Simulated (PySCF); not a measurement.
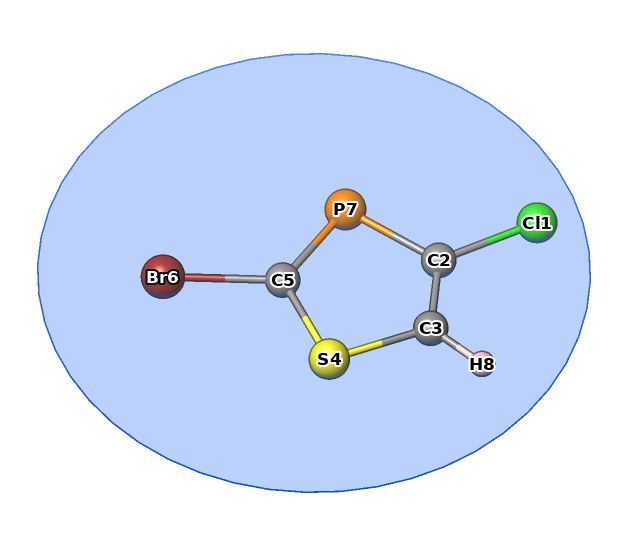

A disc through the centre of mass is drawn in. Distant atoms are faded towards the background colour. Computed geometry: GFN2-xTB optimisation. No frequency run is at hand to confirm it as a minimum.

Question: Is the plane of the disc a mirror plane of the structure?

Answer: Yes. The reflection leaves Cl1, C2, C3, S4, C5, Br6, P7, H8 in place. The point group is Cs.

Cost: the TDDFT PBE0/def2-SVPD run behind this (8 atoms in its input) needed 68 s of wall time on one thread (processor not recorded).
